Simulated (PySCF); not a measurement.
**C6H14O2Si: density, localisation and related maps**

```
atom    x (Å)    y (Å)    z (Å)
   C   2.6997   0.6795  -1.2021
   C   1.9671  -0.2476  -0.2438
   O   0.5883  -0.1771  -0.5145
   C  -0.2186  -1.0899   0.2184
   C  -1.5751  -1.1387  -0.4881
   C  -2.2397   0.2356  -0.3493
  Si  -1.5451   0.9669   1.2704
   O  -0.6734   2.3262   1.0587
   C  -0.4768  -0.5687   1.6330
   H   2.4820   0.3967  -2.2284
   H   3.7708   0.6138  -1.0321
   H   2.3794   1.7073  -1.0525
   H   2.3192  -1.2832  -0.3783
   H   2.1803   0.0461   0.7956
   H   0.2650  -2.0811   0.2181
   H  -1.4430  -1.4173  -1.5342
   H  -2.1825  -1.9023  -0.0003
   H  -3.3224   0.1354  -0.3728
   H  -1.9618   0.8615  -1.1965
   H  -2.4875   1.3481   2.3102
   H   0.0217   2.3110   0.4018
   H   0.4557  -0.3678   2.1562
   H  -1.0080  -1.3274   2.2034
```

Geometry: GFN2-xTB.

The calculation used PBE0/pcSseg-1, SCF density, gas phase, non-relativistic in PySCF.

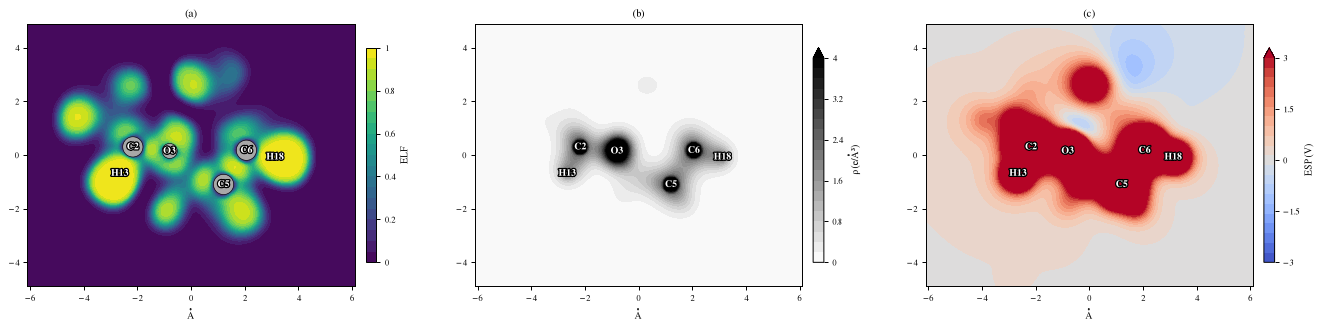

Figure 1. (a) electron localisation function; (b) electron density; (c) electrostatic potential on the plane of atoms C5, C6 and H18. Grey discs cover the atomic cores in the ELF map.

Describe what can be read from this map.

The plane passes through C, O and H nuclei.
C–O (1.41 Å): the density is about 2.1 e/Å³ at the midpoint, with its minimum of 1.8 e/Å³ about 0.5 Å from C; the ELF peaks at about 0.90 between the atoms; a shared but strongly polarised pair.
C–C (1.53 Å): ρ at the midpoint is about 1.6 e/Å³; the ELF peaks at about 0.95 between the atoms, as expected for localised, covalent bonding.
C–H (1.10 Å): the density is about 2 e/Å³ at the midpoint; the ELF climbs to about 1 towards the hydrogen, as it does in any bond to H (a covalent bond by its length).
In this plane, outside the dense part of the molecule, the potential is most negative (−1.1 V) near O8, which lies off the plane.

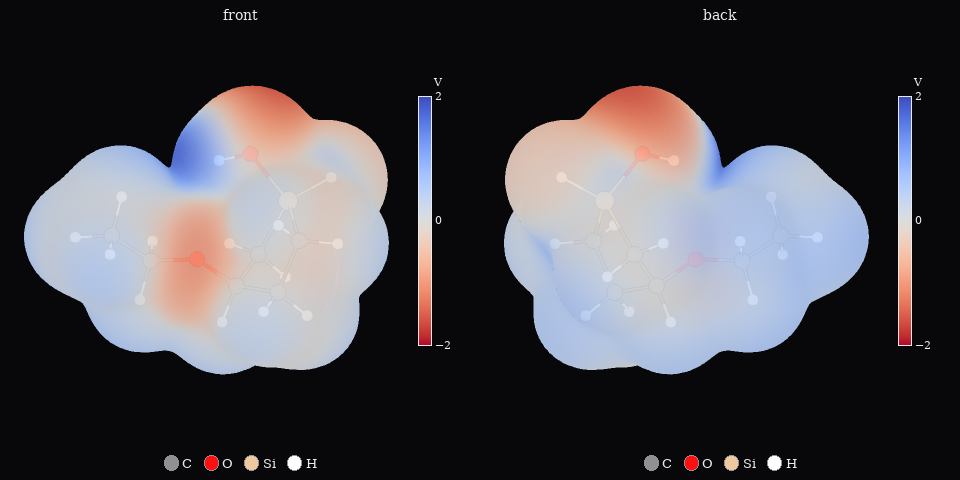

Figure 2. The electrostatic potential painted on the density surface at 0.001 e/bohr³, seen from the front and from behind; the colour scale runs from red (negative) to blue (positive).

Describe the electrostatic potential map.

The most negative region (about −1.5 V, or −35 kcal/mol for a unit charge) lies over O8, the most positive (about +1.5 V, or +35 kcal/mol for a unit charge) over H21. O8 is a likely acceptor of a hydrogen bond.

How polar is the molecule by this calculation?

Its dipole moment is 2.32 D.

Timing: the PBE0/pcSseg-1 NMR shielding run behind this (23 atoms in its input) took 1.9 min (wall time) on one thread of Arm Neoverse N1, with a peak memory of 1.1 GiB. The host was shared with other jobs.
